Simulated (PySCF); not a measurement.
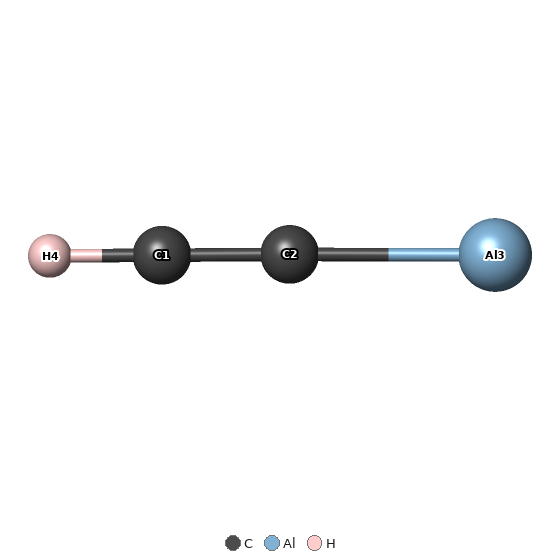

The molecule: C₂HAl (aluminum acetylene), SMILES C#[C][Al], singlet.

GIAO shifts, WP04/pcSseg-2 with PySCF, at a PBE0-D3(BJ)/def2-SVP geometry (no frequency check), against AlH₄⁻ for ²⁷Al computed at the same level (²⁷Al: the usual scale starts at aqueous Al³⁺ instead). Gas phase, fully decoupled, line heights follow the number of nuclei, widths are arbitrary (no quadrupolar broadening); values of one conformer, averaged over methyl-type rotors and exact or near symmetry.

**Predict the ²⁷Al spectrum.**

1 signal.


```
δ (ppm)  nuclei  atoms
  105.0       1    Al3
```

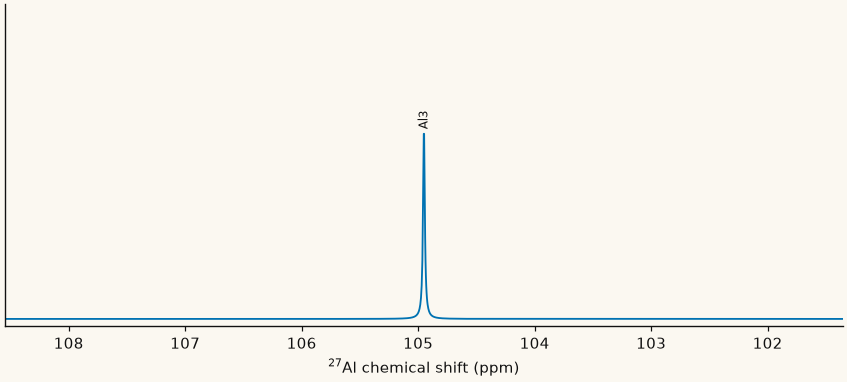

Cost: the WP04/pcSseg-2 NMR shielding run behind this (4 atoms in its input) took 3.9 s of wall time on one thread (processor not recorded).
